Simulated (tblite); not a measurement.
## C$_{4}$H$_{11}$FO$_{2}$Si$_{2}$: geometry relaxation (part 1 of 4)

System: C$_{4}$H$_{11}$FO$_{2}$Si$_{2}$.
Method: GFN2-xTB geometry optimisation, gas phase (tblite 0.8.0).

It belongs to a series of runs on one base structure; here: H on C replaced by OSiH3.

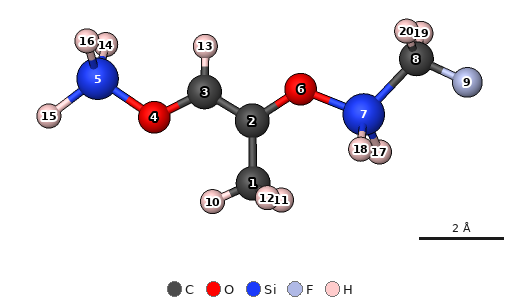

Figure 1. The input geometry (ball-and-stick view, seen at a tilt; atoms are numbered from 1 in the order of the input).

### The input
```
{"job": {"kind": "relax", "xc": "GFN2-xTB", "basis": "xTB"}, "charge": 0, "multiplicity": 1}
C      0.352100    -0.455600    -1.745600
C      0.305400    -0.093200    -0.289800
C      1.434100    -0.032500     0.468100
O      2.679500    -0.264000    -0.038200
Si     4.017000    -0.169300     0.960700
O     -0.901800     0.175500     0.361900
Si    -2.407900     0.161200    -0.336200
C     -3.747100     0.582600     0.866500
F     -4.956500     0.542200     0.231600
H      1.356400    -0.640800    -2.100500
H     -0.233200    -1.366700    -1.939200
H     -0.063300     0.360500    -2.350900
H      1.366700     0.230300     1.526700
H      3.897500    -1.132900     2.073100
H      5.239000    -0.467100     0.174800
H      4.121100     1.204400     1.527400
H     -2.635400    -1.190600    -0.907900
H     -2.409200     1.115200    -1.467300
H     -3.797300    -0.131200     1.696800
H     -3.622200     1.582600     1.285000
```

The first line tells a small driver script what to run in tblite; the rest is the geometry in Å.

Machine: 1 CPU thread, shared host.

Launch command:
```bash
OMP_NUM_THREADS=1 python <driver script> task.json out
```

### Log
```
step      E/eV     max force
  0    -831.92016    2.402
  1    -832.03670    1.045
  2    -832.08934    0.595
  3    -832.11872    0.396
  4    -832.14120    0.358
  5    -832.15575    0.331
  6    -832.17018    0.280
  7    -832.18143    0.235
  8    -832.19259    0.245
  9    -832.20348    0.277
 10    -832.21371    0.271
 11    -832.22302    0.240
 12    -832.23188    0.243
 13    -832.23941    0.227
 14    -832.24498    0.188
 15    -832.24937    0.173
 16    -832.25347    0.170
 17    -832.25762    0.147
 18    -832.26229    0.161
 19    -832.26832    0.214
 20    -832.27608    0.262
 21    -832.28435    0.224
 22    -832.29083    0.160
 23    -832.29438    0.151
 24    -832.29638    0.103
 25    -832.29800    0.086
 26    -832.29942    0.071
 27    -832.30066    0.088
 28    -832.30171    0.085
 29    -832.30257    0.061
 30    -832.30335    0.068
 31    -832.30406    0.065
 32    -832.30454    0.046
 33    -832.30480    0.033
 34    -832.30494    0.031
 35    -832.30507    0.030
 36    -832.30522    0.025
 37    -832.30538    0.030
 38    -832.30550    0.032
 39    -832.30560    0.025
 40    -832.30568    0.026
 41    -832.30578    0.023
 42    -832.30587    0.022
 43    -832.30595    0.019
 44    -832.30600    0.016
 45    -832.30605    0.017
 46    -832.30609    0.016
 47    -832.30614    0.018
 48    -832.30617    0.013
 49    -832.30621    0.014
 50    -832.30625    0.014
 51    -832.30629    0.015
 52    -832.30633    0.013
 53    -832.30637    0.012
 54    -832.30640    0.012
 55    -832.30643    0.015
 56    -832.30647    0.015
 57    -832.30652    0.020
 58    -832.30658    0.026
 59    -832.30667    0.027
 60    -832.30676    0.018
 61    -832.30681    0.015
 62    -832.30685    0.019
 63    -832.30689    0.021
 64    -832.30696    0.021
 65    -832.30703    0.025
 66    -832.30710    0.019
 67    -832.30715    0.016
 68    -832.30720    0.018
 69    -832.30725    0.014
 70    -832.30729    0.012
 71    -832.30731    0.012
 72    -832.30733    0.009
```

### Trajectory as extended XYZ (Å, eV, eV/Å), 41 of the 73 frames kept, from step=0 to step=72
```
20
Properties=species:S:1:pos:R:3:forces:R:3 step=0 energy=-831.92016
C     0.3521   -0.4556   -1.7456   -0.7210   0.0360  -0.1220
C     0.3054   -0.0932   -0.2898    0.9190   0.0540   1.0610
C     1.4341   -0.0325    0.4681   -1.2220   0.0660  -0.5400
O     2.6795   -0.2640   -0.0382    0.4860   0.0930   0.8050
Si    4.0170   -0.1693    0.9607    0.1200   0.1370  -0.2100
O    -0.9018    0.1755    0.3619    0.0350  -0.2010  -0.9470
Si   -2.4079    0.1612   -0.3362    1.8490  -0.6190  -1.4020
C    -3.7471    0.5826    0.8665   -0.0840   0.1220   1.1300
F    -4.9565    0.5422    0.2316   -0.2420   0.0410  -0.1180
H     1.3564   -0.6408   -2.1005    0.2630   0.0620   0.3320
H    -0.2332   -1.3667   -1.9392    0.0490   0.3540   0.1140
H    -0.0633    0.3605   -2.3509   -0.0280  -0.2330   0.1780
H     1.3667    0.2303    1.5267   -0.0270  -0.0990  -0.4000
H     3.8975   -1.1329    2.0731   -0.0780   0.1350  -0.1850
H     5.2390   -0.4671    0.1748   -0.6910   0.0600  -0.0050
H     4.1211    1.2044    1.5274   -0.1100  -0.3680  -0.1660
H    -2.6354   -1.1906   -0.9079   -0.1030   0.2400   0.1900
H    -2.4092    1.1152   -1.4673   -0.1290  -0.0450   0.2190
H    -3.7973   -0.1312    1.6968   -0.1090   0.0930  -0.0010
H    -3.6222    1.5826    1.2850   -0.1770   0.0720   0.0660
20
Properties=species:S:1:pos:R:3:forces:R:3 step=2 energy=-832.08934
C     0.3385   -0.4537   -1.7438    0.2510   0.0270   0.1400
C     0.3120   -0.0945   -0.2782    0.3970  -0.1220  -0.1450
C     1.4234   -0.0295    0.4663   -0.0620  -0.0080  -0.2050
O     2.6872   -0.2603   -0.0124   -0.0520   0.0610   0.3430
Si    4.0206   -0.1651    0.9568    0.0200   0.0310   0.1570
O    -0.8946    0.1689    0.3336    0.2680  -0.0870  -0.2870
Si   -2.3615    0.1447   -0.3737   -0.1240  -0.0120  -0.0940
C    -3.7432    0.5842    0.8890    0.4250  -0.0880  -0.4070
F    -4.9607    0.5436    0.2298    0.2580   0.0240   0.1180
H     1.3608   -0.6380   -2.0882   -0.1170   0.1010   0.3430
H    -0.2338   -1.3574   -1.9353   -0.1430   0.0330   0.0750
H    -0.0658    0.3552   -2.3458   -0.1390   0.0290   0.0450
H     1.3647    0.2270    1.5129   -0.1210   0.0240   0.0500
H     3.8950   -1.1281    2.0667   -0.0410   0.1020  -0.1240
H     5.2166   -0.4655    0.1731   -0.3870  -0.0080  -0.2020
H     4.1175    1.1928    1.5221   -0.0570  -0.1280  -0.0610
H    -2.6390   -1.1853   -0.9029   -0.1040  -0.1530  -0.0190
H    -2.4133    1.1152   -1.4619   -0.0710   0.1360  -0.0710
H    -3.8015   -0.1307    1.7004   -0.0950  -0.0950   0.2270
H    -3.6280    1.5871    1.2885   -0.1050   0.1320   0.1160
20
Properties=species:S:1:pos:R:3:forces:R:3 step=4 energy=-832.14120
C     0.3431   -0.4519   -1.7379    0.0050  -0.0460  -0.1700
C     0.3273   -0.1020   -0.2877    0.1280  -0.0020  -0.0310
C     1.4252   -0.0274    0.4647    0.0140   0.0110   0.0710
O     2.6882   -0.2560    0.0149    0.0680  -0.0330  -0.0830
Si    4.0218   -0.1621    0.9644   -0.0480  -0.0230   0.1310
O    -0.8788    0.1616    0.3063   -0.0530  -0.0130  -0.0440
Si   -2.3481    0.1377   -0.3936   -0.2110   0.0700   0.1190
C    -3.7198    0.5806    0.8822    0.1080   0.0030   0.0930
F    -4.9467    0.5453    0.2350    0.2950  -0.0210   0.0110
H     1.3597   -0.6318   -2.0652    0.1640   0.0070   0.0740
H    -0.2411   -1.3506   -1.9287   -0.0490   0.0190   0.0690
H    -0.0739    0.3539   -2.3398   -0.0410   0.0210   0.0720
H     1.3557    0.2268    1.5086   -0.1870   0.0630   0.1570
H     3.8917   -1.1214    2.0584   -0.0200  -0.0570   0.0910
H     5.1862   -0.4658    0.1590   -0.1630  -0.0550  -0.3140
H     4.1132    1.1830    1.5175    0.0020   0.1540   0.0780
H    -2.6468   -1.1929   -0.9025   -0.0900  -0.1830  -0.0670
H    -2.4191    1.1234   -1.4645   -0.0550   0.1250  -0.1200
H    -3.8072   -0.1328    1.7107    0.0850   0.1200  -0.1040
H    -3.6356    1.5930    1.2949    0.0480  -0.1590  -0.0340
20
Properties=species:S:1:pos:R:3:forces:R:3 step=5 energy=-832.15575
C     0.3450   -0.4523   -1.7395   -0.0100  -0.0430  -0.1430
C     0.3349   -0.1048   -0.2924   -0.0390   0.0520   0.0570
C     1.4270   -0.0263    0.4663   -0.0050   0.0090   0.1070
O     2.6899   -0.2552    0.0227    0.0560  -0.0410  -0.1400
Si    4.0211   -0.1615    0.9702   -0.0050  -0.0060   0.0550
O    -0.8743    0.1587    0.2957   -0.1300   0.0010  -0.0060
Si   -2.3484    0.1369   -0.3978   -0.0850   0.0180   0.0350
C    -3.7088    0.5793    0.8816   -0.0030   0.0340   0.2060
F    -4.9349    0.5454    0.2371    0.1920  -0.0390  -0.0760
H     1.3630   -0.6295   -2.0553    0.2080  -0.0270  -0.0430
H    -0.2449   -1.3478   -1.9247   -0.0170  -0.0120   0.0420
H    -0.0777    0.3539   -2.3361   -0.0050   0.0300   0.0460
H     1.3483    0.2281    1.5106   -0.1720   0.0550   0.1200
H     3.8901   -1.1203    2.0575   -0.0130  -0.1160   0.1720
H     5.1717   -0.4671    0.1469   -0.1370  -0.0540  -0.2960
H     4.1117    1.1830    1.5177    0.0190   0.1970   0.1080
H    -2.6516   -1.1998   -0.9039   -0.0700  -0.0810  -0.0410
H    -2.4225    1.1292   -1.4682   -0.0540   0.0600  -0.0670
H    -3.8073   -0.1308    1.7121    0.1470   0.0970  -0.1050
H    -3.6372    1.5914    1.2965    0.1250  -0.1360  -0.0310
20
Properties=species:S:1:pos:R:3:forces:R:3 step=7 energy=-832.18143
C     0.3510   -0.4545   -1.7461    0.0570   0.0080   0.0750
C     0.3445   -0.1067   -0.2976   -0.1920   0.0740   0.0960
C     1.4288   -0.0243    0.4734   -0.0810  -0.0040   0.0450
O     2.6935   -0.2553    0.0309   -0.0790   0.0120   0.0020
Si    4.0209   -0.1599    0.9826    0.0320   0.0310  -0.0350
O    -0.8728    0.1536    0.2768   -0.1200   0.0160   0.0490
Si   -2.3525    0.1352   -0.4059    0.0900  -0.0630  -0.1410
C    -3.6887    0.5784    0.8879   -0.0450   0.0190   0.0510
F    -4.9059    0.5431    0.2352   -0.0500  -0.0490  -0.1670
H     1.3781   -0.6269   -2.0413    0.0560  -0.0490  -0.1730
H    -0.2521   -1.3444   -1.9163    0.0850  -0.0300  -0.0210
H    -0.0843    0.3561   -2.3279    0.0890   0.0000  -0.0120
H     1.3263    0.2332    1.5193   -0.0570   0.0090  -0.0270
H     3.8867   -1.1248    2.0660    0.0200  -0.0760   0.1540
H     5.1368   -0.4723    0.1091   -0.1440  -0.0270  -0.1750
H     4.1102    1.1929    1.5239    0.0370   0.0820   0.0840
H    -2.6638   -1.2138   -0.9079   -0.0350   0.1270   0.0140
H    -2.4317    1.1411   -1.4769   -0.0580  -0.0840   0.0560
H    -3.7986   -0.1251    1.7124    0.1820  -0.0770   0.0720
H    -3.6316    1.5851    1.2993    0.2150   0.0800   0.0530
20
Properties=species:S:1:pos:R:3:forces:R:3 step=9 energy=-832.20348
C     0.3610   -0.4560   -1.7469    0.0510   0.0380   0.1450
C     0.3419   -0.1034   -0.2957   -0.0570  -0.0050  -0.0020
C     1.4229   -0.0230    0.4819   -0.1090   0.0010  -0.0230
O     2.6901   -0.2542    0.0382   -0.1540   0.0740   0.2180
Si    4.0215   -0.1570    0.9921   -0.0550   0.0010  -0.0230
O    -0.8806    0.1509    0.2660    0.0030   0.0210   0.0780
Si   -2.3544    0.1310   -0.4197    0.0090  -0.0120  -0.0440
C    -3.6734    0.5786    0.8944    0.0380  -0.0250  -0.1580
F    -4.8823    0.5375    0.2223   -0.0640  -0.0090  -0.0140
H     1.3943   -0.6282   -2.0421   -0.1660  -0.0160  -0.1090
H    -0.2510   -1.3436   -1.9105    0.1700   0.0020  -0.0480
H    -0.0824    0.3576   -2.3216    0.1550  -0.0500  -0.0370
H     1.3027    0.2387    1.5265    0.0460  -0.0170  -0.0670
H     3.8857   -1.1332    2.0841    0.0690   0.1090  -0.0420
H     5.0955   -0.4789    0.0622   -0.1670   0.0120  -0.0210
H     4.1120    1.2073    1.5358    0.0430  -0.1350   0.0060
H    -2.6775   -1.2180   -0.9113   -0.0270   0.1280  -0.0090
H    -2.4443    1.1457   -1.4814   -0.0500  -0.1080   0.0450
H    -3.7769   -0.1255    1.7173    0.1130  -0.0970   0.0750
H    -3.6100    1.5844    1.3052    0.1500   0.0880   0.0300
20
Properties=species:S:1:pos:R:3:forces:R:3 step=11 energy=-832.22302
C     0.3708   -0.4552   -1.7401   -0.0310   0.0060  -0.0190
C     0.3342   -0.1001   -0.2925    0.0560  -0.0510  -0.0330
C     1.4097   -0.0214    0.4895   -0.0580   0.0320   0.0360
O     2.6773   -0.2487    0.0576   -0.0770   0.0480   0.1510
Si    4.0177   -0.1547    0.9980   -0.0990  -0.0250   0.0000
O    -0.8893    0.1505    0.2633    0.0420   0.0160   0.0440
Si   -2.3545    0.1269   -0.4332   -0.0580   0.0600   0.1410
C    -3.6596    0.5779    0.8939    0.0810  -0.0260  -0.0680
F    -4.8663    0.5321    0.2107    0.0280   0.0440   0.1920
H     1.3984   -0.6311   -2.0520   -0.1220   0.0130   0.0220
H    -0.2372   -1.3433   -1.9092    0.1120  -0.0290  -0.0430
H    -0.0690    0.3556   -2.3190    0.1020  -0.0060  -0.0640
H     1.2851    0.2426    1.5292    0.0200   0.0110   0.0690
H     3.8904   -1.1332    2.0977    0.0950   0.1770  -0.1310
H     5.0486   -0.4839    0.0202   -0.1400   0.0290   0.0630
H     4.1173    1.2110    1.5473    0.0540  -0.2010  -0.0270
H    -2.6913   -1.2126   -0.9155   -0.0310  -0.0090  -0.0710
H    -2.4588    1.1418   -1.4828   -0.0310  -0.0290  -0.0630
H    -3.7488   -0.1304    1.7233    0.0320   0.0390  -0.1110
H    -3.5800    1.5869    1.3106    0.0240  -0.1000  -0.0890
20
Properties=species:S:1:pos:R:3:forces:R:3 step=13 energy=-832.23941
C     0.3766   -0.4540   -1.7354   -0.0600  -0.0250  -0.1180
C     0.3293   -0.1006   -0.2912    0.0160  -0.0130   0.0210
C     1.3947   -0.0174    0.4999   -0.0110   0.0430   0.1070
O     2.6610   -0.2407    0.0845   -0.0010  -0.0190  -0.0840
Si    4.0084   -0.1540    1.0019   -0.0320  -0.0130  -0.0360
O    -0.8937    0.1510    0.2626   -0.0040   0.0040  -0.0060
Si   -2.3549    0.1260   -0.4382    0.0070   0.0140   0.0420
C    -3.6425    0.5756    0.8902    0.0200   0.0000   0.0750
F    -4.8523    0.5309    0.2143   -0.0020   0.0620   0.2180
H     1.3951   -0.6327   -2.0585    0.1020   0.0120   0.0850
H    -0.2183   -1.3456   -1.9114   -0.0310  -0.0840  -0.0440
H    -0.0509    0.3539   -2.3219   -0.0160   0.0610  -0.0800
H     1.2710    0.2467    1.5363   -0.0720   0.0420   0.1740
H     3.9013   -1.1213    2.1007    0.0850   0.0480  -0.0160
H     4.9979   -0.4860   -0.0109   -0.0390   0.0120   0.0420
H     4.1259    1.2000    1.5553    0.0710  -0.0570   0.0130
H    -2.7052   -1.2075   -0.9238   -0.0090  -0.0410  -0.0770
H    -2.4734    1.1359   -1.4881   -0.0050   0.0050  -0.0950
H    -3.7227   -0.1327    1.7212    0.0000   0.0460  -0.1220
H    -3.5527    1.5832    1.3091   -0.0200  -0.0970  -0.0990
20
Properties=species:S:1:pos:R:3:forces:R:3 step=14 energy=-832.24498
C     0.3777   -0.4541   -1.7362   -0.0270  -0.0230  -0.0800
C     0.3285   -0.1014   -0.2909   -0.0160   0.0090   0.0340
C     1.3892   -0.0149    0.5061   -0.0090   0.0330   0.0920
O     2.6548   -0.2380    0.0932   -0.0110  -0.0280  -0.1230
Si    4.0041   -0.1540    1.0027   -0.0020   0.0000  -0.0570
O    -0.8947    0.1511    0.2618   -0.0260  -0.0010  -0.0220
Si   -2.3551    0.1261   -0.4389    0.0350  -0.0250  -0.0700
C    -3.6350    0.5746    0.8897   -0.0120   0.0040   0.0660
F    -4.8470    0.5321    0.2217   -0.0660   0.0550   0.1670
H     1.3958   -0.6327   -2.0580    0.1400   0.0120   0.0890
H    -0.2122   -1.3485   -1.9132   -0.0610  -0.0680  -0.0450
H    -0.0448    0.3549   -2.3250   -0.0430   0.0480  -0.0650
H     1.2641    0.2492    1.5432   -0.0860   0.0360   0.1390
H     3.9075   -1.1152    2.1008    0.0730  -0.0260   0.0500
H     4.9778   -0.4864   -0.0210    0.0170  -0.0020   0.0110
H     4.1307    1.1938    1.5582    0.0750   0.0190   0.0330
H    -2.7106   -1.2069   -0.9288    0.0090  -0.0120  -0.0610
H    -2.4789    1.1340   -1.4925    0.0070  -0.0110  -0.0710
H    -3.7135   -0.1325    1.7178    0.0050  -0.0120  -0.0390
H    -3.5436    1.5796    1.3062   -0.0020  -0.0100  -0.0500
20
Properties=species:S:1:pos:R:3:forces:R:3 step=16 energy=-832.25347
C     0.3793   -0.4553   -1.7402    0.0530   0.0010   0.0540
C     0.3267   -0.1021   -0.2891   -0.0430   0.0240   0.0060
C     1.3800   -0.0096    0.5194   -0.0320  -0.0030  -0.0100
O     2.6439   -0.2353    0.1004   -0.0420   0.0020  -0.0170
Si    3.9974   -0.1540    1.0012    0.0140   0.0080  -0.0280
O    -0.8978    0.1511    0.2591   -0.0480  -0.0100  -0.0460
Si   -2.3551    0.1248   -0.4452   -0.0120  -0.0400  -0.1540
C    -3.6238    0.5729    0.8905   -0.0330   0.0000  -0.0250
F    -4.8434    0.5369    0.2412   -0.1490   0.0350   0.0730
H     1.4038   -0.6319   -2.0518    0.0520   0.0200   0.0890
H    -0.2063   -1.3555   -1.9184   -0.0220   0.0380  -0.0320
H    -0.0381    0.3578   -2.3324   -0.0210  -0.0500   0.0050
H     1.2487    0.2548    1.5600   -0.0500  -0.0030  -0.0230
H     3.9207   -1.1082    2.1044    0.0500  -0.0660   0.0620
H     4.9493   -0.4875   -0.0372    0.0900  -0.0200  -0.0350
H     4.1423    1.1867    1.5648    0.0610   0.0630   0.0250
H    -2.7180   -1.2067   -0.9398    0.0320   0.0130  -0.0430
H    -2.4867    1.1304   -1.5031    0.0260  -0.0310  -0.0380
H    -3.6989   -0.1344    1.7127    0.0280  -0.0850   0.0950
H    -3.5291    1.5756    1.3005    0.0450   0.1050   0.0420
20
Properties=species:S:1:pos:R:3:forces:R:3 step=18 energy=-832.26229
C     0.3841   -0.4565   -1.7411    0.0630   0.0210   0.1130
C     0.3211   -0.1008   -0.2864   -0.0430   0.0100  -0.0320
C     1.3674   -0.0043    0.5327   -0.0420  -0.0300  -0.0950
O     2.6298   -0.2322    0.1060   -0.0010   0.0400   0.1480
Si    3.9913   -0.1538    0.9972    0.0410  -0.0040   0.0480
O    -0.9060    0.1508    0.2537   -0.0790  -0.0110  -0.0670
Si   -2.3574    0.1212   -0.4613   -0.1420   0.0140  -0.0270
C    -3.6164    0.5715    0.8907   -0.0510   0.0050  -0.0400
F    -4.8522    0.5452    0.2696   -0.0830   0.0150   0.0520
H     1.4162   -0.6295   -2.0384   -0.0510   0.0230   0.0800
H    -0.2011   -1.3597   -1.9268    0.0580   0.1240   0.0110
H    -0.0320    0.3566   -2.3401    0.0350  -0.1170   0.0760
H     1.2293    0.2603    1.5761    0.0000  -0.0360  -0.1570
H     3.9394   -1.1054    2.1120    0.0220  -0.0150  -0.0390
H     4.9285   -0.4900   -0.0549    0.0810  -0.0150  -0.0200
H     4.1598    1.1833    1.5732    0.0240   0.0070  -0.0320
H    -2.7227   -1.2060   -0.9557    0.0290  -0.0450  -0.0590
H    -2.4922    1.1241   -1.5183    0.0330   0.0000  -0.0640
H    -3.6813   -0.1415    1.7124    0.0500   0.0000   0.0510
H    -3.5106    1.5775    1.2965    0.0560   0.0130   0.0530
20
Properties=species:S:1:pos:R:3:forces:R:3 step=20 energy=-832.27608
C     0.3947   -0.4569   -1.7342   -0.0090   0.0160   0.0250
C     0.3072   -0.0977   -0.2838   -0.0510  -0.0110  -0.0200
C     1.3452    0.0015    0.5453   -0.0090  -0.0300  -0.0780
O     2.6096   -0.2249    0.1248    0.0950   0.0390   0.1910
Si    3.9870   -0.1540    0.9935    0.1000  -0.0130   0.0850
O    -0.9263    0.1494    0.2394   -0.1090  -0.0010  -0.0570
Si   -2.3721    0.1166   -0.4888   -0.2180   0.0590   0.1320
C    -3.6123    0.5703    0.8901   -0.0600   0.0190   0.0280
F    -4.8760    0.5602    0.3203    0.0760  -0.0030   0.0670
H     1.4326   -0.6238   -2.0097   -0.0380   0.0050   0.0400
H    -0.1892   -1.3564   -1.9392    0.0920   0.0550   0.0780
H    -0.0205    0.3455   -2.3463    0.0700  -0.0220   0.0770
H     1.2003    0.2654    1.5874    0.0040  -0.0280  -0.1400
H     3.9704   -1.1030    2.1193   -0.0160   0.0290  -0.1390
H     4.9082   -0.4946   -0.0788   -0.0030   0.0120   0.0550
H     4.1893    1.1785    1.5821   -0.0200  -0.0560  -0.0980
H    -2.7259   -1.2089   -0.9857    0.0020  -0.1050  -0.0720
H    -2.4963    1.1141   -1.5477    0.0180   0.0470  -0.0930
H    -3.6516   -0.1514    1.7149    0.0500   0.1610  -0.0930
H    -3.4794    1.5805    1.2940    0.0240  -0.1740   0.0130
```

The GFN2-xTB geometry optimisation behind this (20 atoms in its input) needed 0.53 s on one thread of Arm Neoverse V2, with a peak memory of 0.18 GiB. The machine was shared with other jobs, which can slow a run.
